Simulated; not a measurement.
# 1T-VSe2 monolayer in a perpendicular field, part 2 of 3

What dipole does a perpendicular field induce in the 1T-VSe2 monolayer? A positive field points along +c.

Plane-wave DFT, PBE-D3(BJ), built-in PAW.

So far. Step 2 (Relaxing the slab): The lattice constant a goes from 3.330 to 3.285 Å.

### 3. Atoms held, field 0

A sawtooth potential applies the field, turning back in the middle of the vacuum. With the dipole correction the typed value is the field outside the slab. The induced dipole is small, so the SCF threshold is tight.

The cell differs from the one that the last finished run ended in (c 37.992 → 21.178 Å).

Contents of input.yaml:

```yaml
crystal:
  lattice:
    - [3.285412825, 0.0, 0.0]
    - [-1.6427064125, 2.8452509684, 0.0]
    - [0.0, 0.0, 21.177871804]
  atoms:
    - { symbol: Se, position: [0.6666666667, 0.3333333333, 0.4249718802], spin: -0.03 }
    - { symbol: V, position: [0.0, 0.0, 0.5], spin: 0.41 }
    - { symbol: Se, position: [0.3333333333, 0.6666666667, 0.5750281198], spin: -0.03 }
magnetization:
  spin_polarized: true
kpoints:
  mp_grid: { grid: [18, 18, 1] }
  band_path:
    path: [[0, 0, 0], [0.5, 0, 0], [0.33333333, 0.33333333, 0], [0, 0, 0]]
    npoints: 16
hamiltonian:
  xc: pbe
  dispersion: d3bj
scf:
  occupations: { method: fermi_dirac, width: 0.02585 }
  convergence: { dr2_threshold: 1.0e-10 }
efield:
  axis: 3
  dipole_correction: true
  ramp_position: 0.97
  ramp_width: 0.06
  amplitude: 0
output:
  dos: { projected: true, e_range: [-6, 5] }
  write_potential: true
  write_density: true
  volumetric_format: npy
  elf: true
```

Launch:

```
dft run input.yaml --threads 2 --pin off --max-ram 3072MiB --backend cpu --events-out ev --progress --plain --runs-dir out
```

Numbers of over 12 decimals in the logs are rounded to 6 here.

The log of the run:

```text
[...]
Crystal: 3 atoms, lattice volume = 197.967 Å³
Basis set: ecut = 420 eV, 3971 PW (Γ)
Bands: 28, of which v1, the nominal top of the filled ones, is band 23 counted from 1 (22 counted from 0)
Symmetry: 6 space group operations
k-points: 37 of 324 (time reversal used)
[...]
Starting moments: Σ|m| = 0.47 μB on 3 of 3 sites
[...]
SCF iter   1: F=—  HF=-13852.766815 eV  |F-HF|=—  |Δ(HF+E_count)|=         —  Δρ=1.05e-2 (↑1.05e-2 ↓9.60e-3)  dr2=1.60e0  dr2_m=4.99e-3  M=0.341 μB ∫|m|=0.401 μB  β_m=1.00  ethr=3.10e-3  p=0.000 e·Å  D=6.25e-14 V/Å  ΔV_dip=-0.00 eV  dr2_dipole=6.39e-10  V_vac-E_F(+/−)=5.60/5.60 eV  ⟨swp⟩=10.4  Hψ=10795  notcnv=0
[...]
efield: sawtooth ramp at fractional position 0.9700 (set: `efield.ramp_position`, or a place that a band, a saddle search or an elastic batch's reference lends), width 0.0600; the density the first Hamiltonian is built on has a dipole p = 0.000 e·Å; the dipole correction subtracts the counter field D = 6.25e-14 V/Å, which shifts the + side's vacuum level by -0.00 eV against the − side's; the planar-averaged density in the ramp window peaks in size at 2.7e-6 e/Å³
[...]
SCF iter   2: F=—  HF=-13852.961065 eV  |F-HF|=—  |Δ(HF+E_count)|=   1.94e-1  Δρ=5.97e-3 (↑5.40e-3 ↓5.97e-3)  dr2=3.17e-1  dr2_m=9.02e-4  M=0.369 μB ∫|m|=0.446 μB  β_m=0.41  ethr=3.10e-3  p=0.000 e·Å  D=3.01e-5 V/Å  ΔV_dip=-0.00 eV  dr2_dipole=2.55e-8  V_vac-E_F(+/−)=5.00/5.00 eV  ⟨swp⟩=2.0  Hψ=3297  notcnv=0  defer=74
density mixer auto → msr1: a metal under ldos (density of states about μ 1.07 of a free-electron gas's, 14 screened modes)
SCF iter   3: F=—  HF=-13853.501875 eV  |F-HF|=—  |Δ(HF+E_count)|=   5.41e-1  Δρ=3.49e-3 (↑2.33e-3 ↓3.49e-3)  dr2=3.27e-2  dr2_m=6.10e-3  M=0.419 μB ∫|m|=0.523 μB  β_m=0.61  ethr=7.06e-4  p=0.000 e·Å  D=2.32e-5 V/Å  ΔV_dip=-0.00 eV  dr2_dipole=1.46e-8  V_vac-E_F(+/−)=4.70/4.70 eV  ⟨swp⟩=2.1  Hψ=2895  notcnv=0  defer=74
[...]
SCF iter  13: F=-13853.628227 eV  HF=-13853.628227 eV  |F-HF|=5.46e-12  |Δ(HF+E_count)|=    0.00e0  Δρ=2.63e-8 (↑2.63e-8 ↓2.45e-8)  dr2=5.27e-12  dr2_m=1.30e-13  M=0.517 μB ∫|m|=0.691 μB  ethr=1.00e-12  p=0.000 e·Å  D=6.83e-9 V/Å  ΔV_dip=-0.00 eV  dr2_dipole=3.41e-15  V_vac-E_F(+/−)=4.93/4.93 eV  ⟨swp⟩=10.2  Hψ=6901  notcnv=0
SCF 1 converged in 13 iterations: F = -13853.628227 eV  dr2 = 5.27e-12
[...]
NSCF: frozen V_eff on 49 k-points
efield: sawtooth ramp at fractional position 0.9700 (kept from the solve that this one continues, or follows in the run), width 0.0600; the density the first Hamiltonian is built on has a dipole p = 0.000 e·Å; the dipole correction subtracts the counter field D = 6.83e-9 V/Å, which shifts the + side's vacuum level by -0.00 eV against the − side's; the planar-averaged density in the ramp window peaks in size at 2.0e-6 e/Å³
SCF converged after 13 iterations
Magnetization: 0.5175 μB (22.7587 up, 22.2413 down)
Absolute magnetization: 0.6882 μB (∫|ρ↑−ρ↓|, with the PAW one-centre terms)
[...]
Per-site moments (μB) at R_I (Å): [(-0.027858, 1.020693), (0.495165, 1.020693), (-0.027858, 1.020693)]
Free energy (F): -13853.628227 eV
[...]
Internal energy: -13853.624634 eV  (E = F + TS)
E sigma→0 (E₀):  -13853.626431 eV
Entropy (-TS):   -0.003593 eV (-1.198 meV/atom)
Fermi energy:    -0.161025 eV
Dipole field:    D = -0.000000 V/Å  (p = -0.000000 e·Å, saw-weighted, corrected)
Work function:   Φ+ = 4.9293 eV   Φ− = 4.9293 eV
Levels:          The Fermi level and band energies are counted from a zero that moves with the ramp; work functions are not
[...]
--- Band table (eV; the first three rows and the last of 74) ---
  k-point 0 ↑: bands = [... 19 lower, -2.4013, -0.4755, -0.4755, -0.4708, 0.8917, 0.8917, 3.2274, 3.2274, ... 1 higher]
  k-point 1 ↑: bands = [... 19 lower, -2.0939, -0.6294, -0.5600, -0.4788, 0.7820, 0.9355, 2.9769, 3.1777, ... 1 higher]
  k-point 2 ↑: bands = [... 19 lower, -1.8686, -1.1318, -0.7583, -0.5048, 0.6310, 1.0126, 2.4550, 3.0590, ... 1 higher]
  k-point 36 ↓: bands = [... 19 lower, -3.6183, -2.9012, -2.9012, 0.9470, 0.9470, 1.0567, 2.4581, 2.4581, ... 1 higher]
```

The job ended after 19 s (2 threads of Intel Xeon 6975P-C (Granite Rapids), shared host; peak memory 0.78 GiB; 37 s of CPU time).

This step gave:

| Property | Result |
| --- | --- |
| energy at zero smearing | -13853.6264 eV |
| total moment | 0.5175 μB |
| site moments | -0.02786, 0.4952, -0.02786 μB |
| work function, upper face | 4.929 eV |
| dipole along the normal | -7.89e-8 e·Å |

Running mean over a fixed 2.5 Å (it still follows the layers) of the planar mean; the ramp of the sawtooth is left out. Electron's electrostatic potential energy less the Fermi level against z:

```tsv
z (Å)	electron's electrostatic potential energy less the Fermi level (eV)
3	4.93
4	4.93
5	4.93
6	4.89
7	4.13
8	0.525
9	-3.71
10	-6.75
11	-6.82
12	-4.55
13	-0.199
14	3.64
15	4.86
16	4.93
17	4.93
18	4.93
```

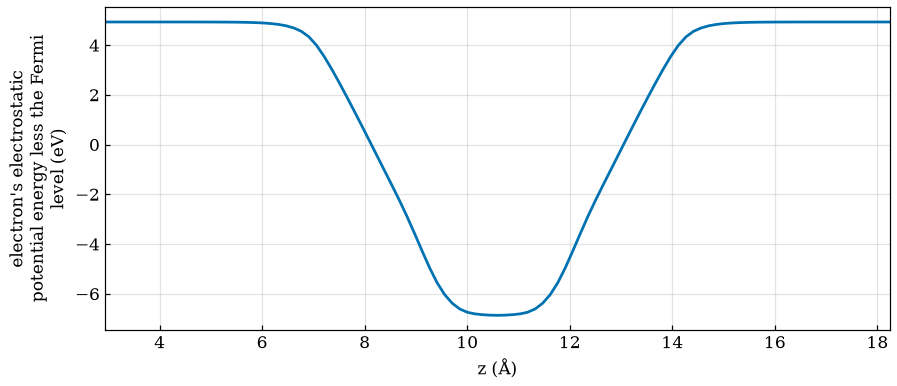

Electron's electrostatic potential energy less the Fermi level against z.

The density of states has structure finer than the step of the table below, so its rows give means over 0.5 eV, whole bins alone (the curve runs from -6 to 1.99 eV). Peaks (eV: height): total -4.76: 5.48, -3.35: 6.76, -2.36: 6.62, 0.67: 7.68, 0.75: 7.03, 1.00: 14.4, 1.14: 6.76; up -4.76: 3.75, -3.35: 4.83, -2.36: 4.59, -0.32: 4.81, 0.67: 7.20, 0.75: 6.66, 1.00: 12.4; down -4.70: 3.25, -2.31: 3.34, 0.20: 3.66, 1.14: 4.87, 1.20: 4.85, 1.39: 2.89, 1.55: 4.86.

Table of density of states by energy, zero at the Fermi level; means over each step; values in states/eV a cell:

```tsv
energy (eV)	total	up	down
-5.5	0.996	0.525	0.471
-5.0	2.50	1.29	1.21
-4.5	2.73	1.31	1.42
-4.0	1.23	0.668	0.565
-3.5	3.06	1.59	1.47
-3.0	2.56	1.28	1.28
-2.5	4.03	2.08	1.94
-2.0	3.03	1.46	1.58
-1.5	1.81	0.889	0.921
-1.0	1.33	0.708	0.619
-0.5	1.76	1.30	0.460
0.0	1.82	0.647	1.18
0.5	2.36	1.76	0.600
1.0	4.75	2.65	2.10
1.5	1.81	0	1.81
```

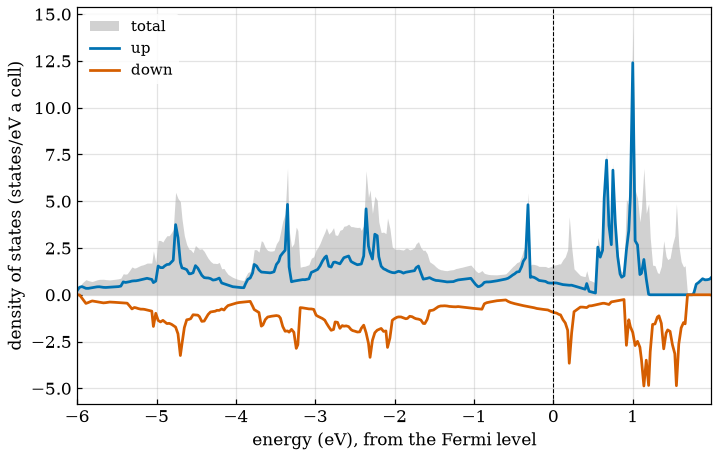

Density of states against energy. Down spins are drawn negative.

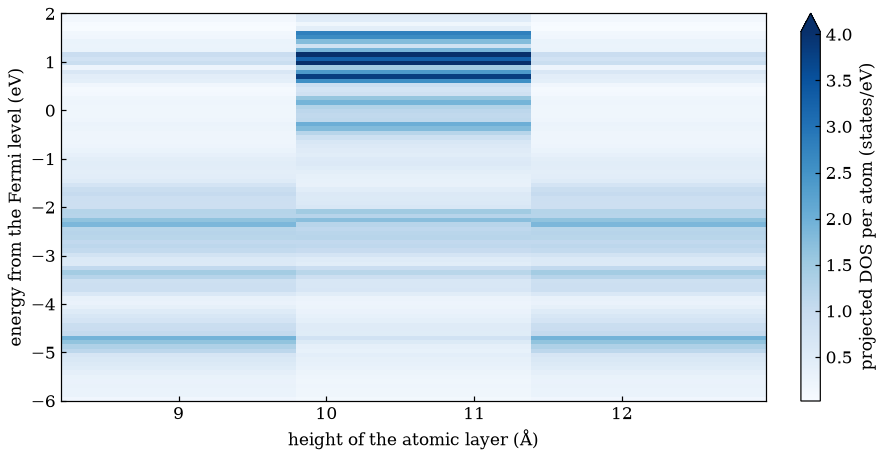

Projected DOS per atom over height of the atomic layer and energy from the Fermi level. Layers: Se V Se from below.

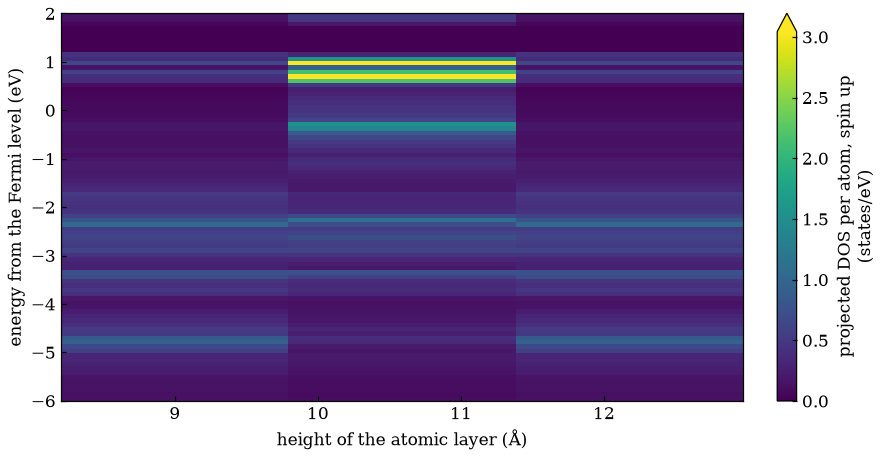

Projected DOS per atom, spin up over height of the atomic layer and energy from the Fermi level. Layers: Se V Se from below.

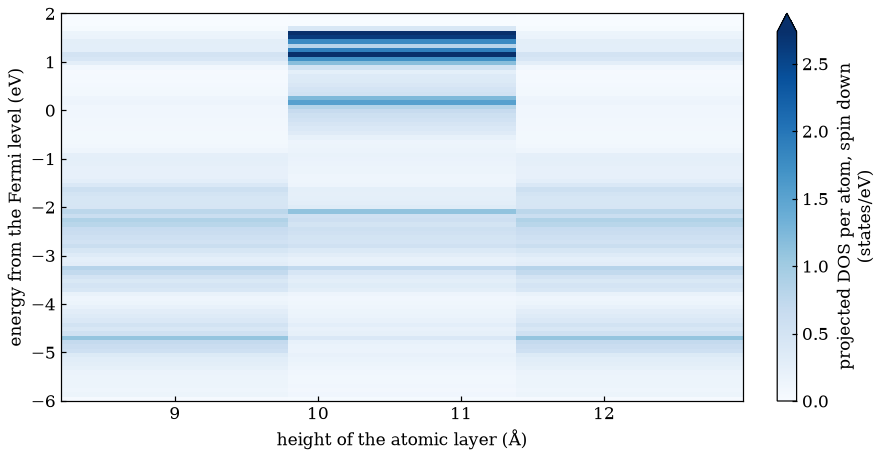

Projected DOS per atom, spin down over height of the atomic layer and energy from the Fermi level. Layers: Se V Se from below.

Deep bands are left out, so band numbers here count from the lowest band kept and differ from the log's. Electronic bands along the path, in eV, zero at the Fermi level; # counts the bands kept:

```tsv
point	up #5	up #6	up #7	up #8	down #5	down #6	down #7	down #8
Γ	-0.31	-0.31	-0.31	1.05	0.21	0.21	0.22	1.01
M	-2.39	-1.03	-0.87	0.63	-2.36	-0.89	-0.59	1.18
K	-2.82	-2.82	0.61	0.63	-2.74	-2.74	1.11	1.11
Γ	-0.31	-0.31	-0.31	1.05	0.21	0.21	0.22	1.01
```

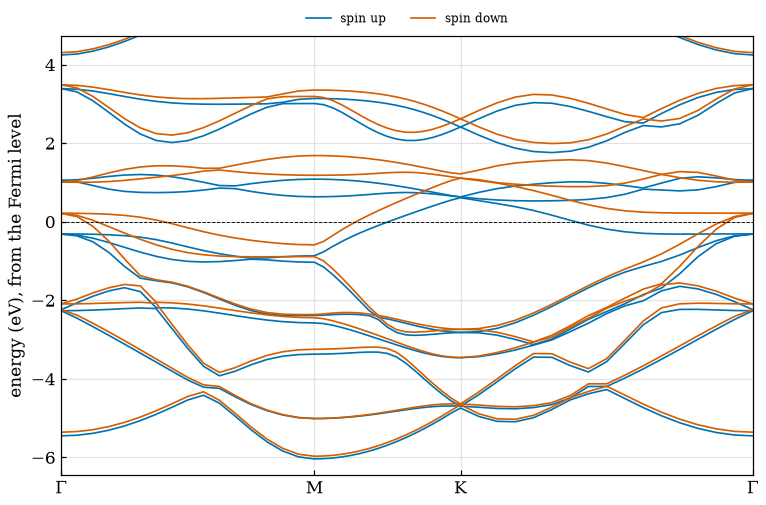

Electronic bands along the path; the two colours are the two spins.

Site moment by atom:

```tsv
atom	site moment (μB)
Se1	-0.028
V2	0.495
Se3	-0.028
```

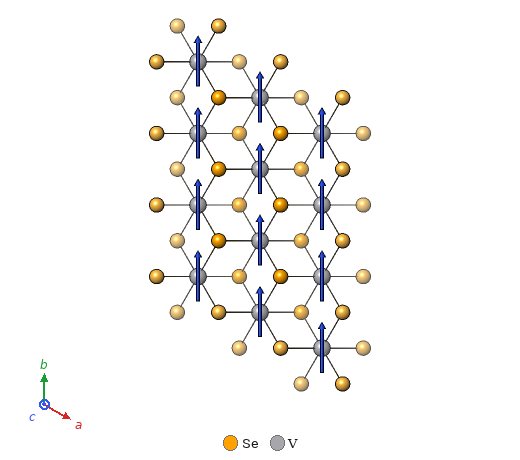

Site moment as arrows, the longest 0.495 μB. Up and down stand for the sign. Arrows give size and sign along the axis of quantisation, drawn up and down the page. 2×3×1 cells are drawn. Some periodic images of atoms are drawn too.

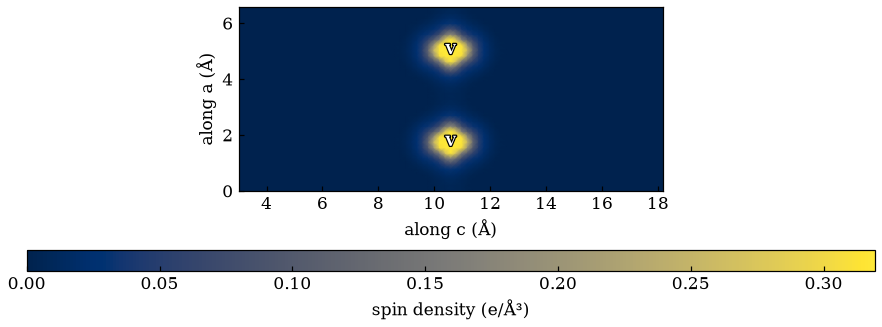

Spin density in the ca plane at fractional y = 0.000, with atoms of V within 0.2 Å of it. The map starts off the cell's origin, so that atoms lie inside it. The far vacuum is left out of the map.

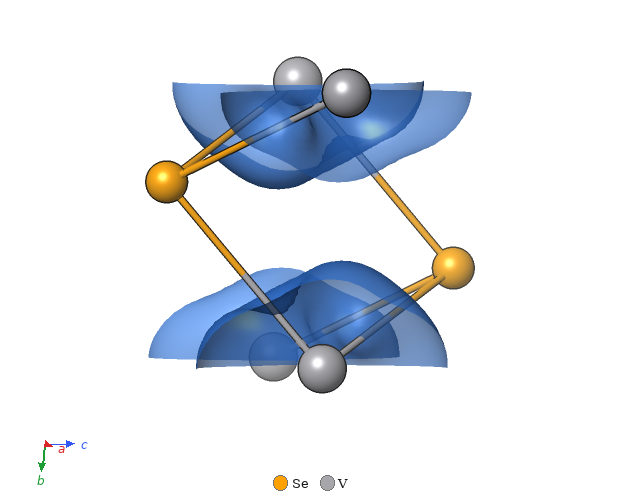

Surface of spin density = 0.022 e/Å³, which holds about 70 % of the integral of its size.

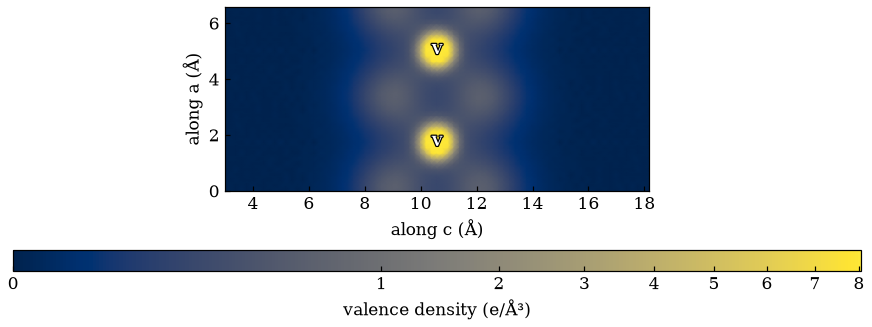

Valence density in the ca plane at fractional y = 0.000, with atoms of V within 0.2 Å of it. It is the smooth field of the valence electrons, not physical close to the nuclei. The map starts off the cell's origin, so that atoms lie inside it. The colour scale is stretched toward low values. The far vacuum is left out of the map.

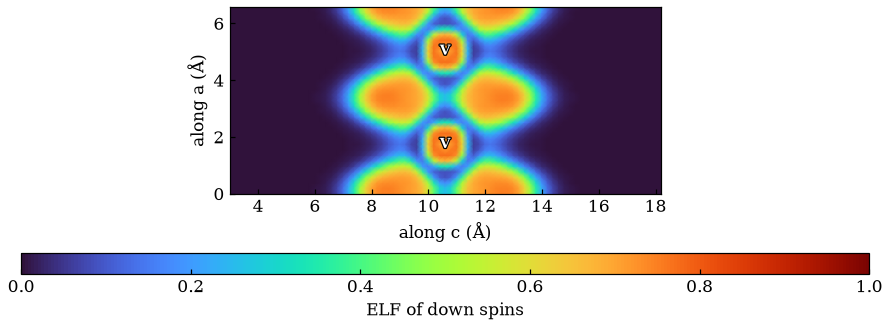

ELF of down spins in the ca plane at fractional y = 0.000, with atoms of V within 0.2 Å of it. It is the smooth field of the valence electrons, not physical close to the nuclei. The map starts off the cell's origin, so that atoms lie inside it. The far vacuum is left out of the map.

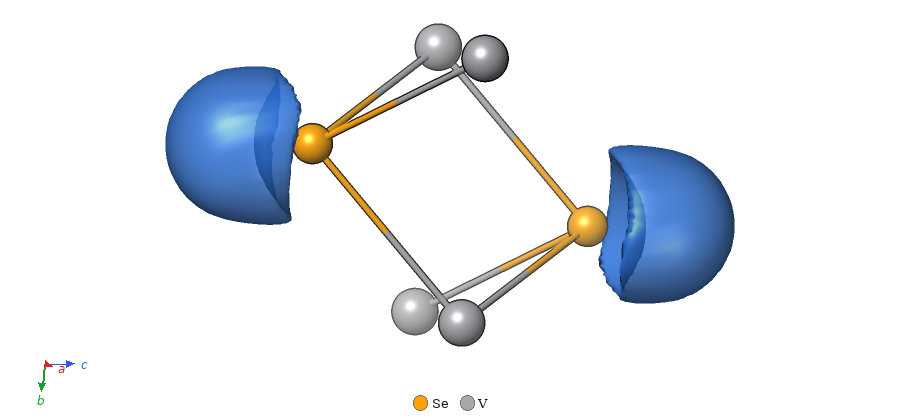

Surface of ELF of down spins = 0.8.

The work function of the upper face is 4.93 eV.

(Continued in part 3 of 3.)

[Logs are printed without paths, hosts, clocks, repeated set-up lines and the standing remarks that a program may print on its own settings, such as how far it seeks lower states.]

[Hosts, paths, dates, database ids (printed as entryN), source tags and the programs' standing remarks are cut or masked in the printed files.]

[Maps of the electrostatic potential energy from the program leave out the sawtooth potential of an applied field or a dipole correction, so their vacuum need not be flat; planar profiles and work functions include it.]
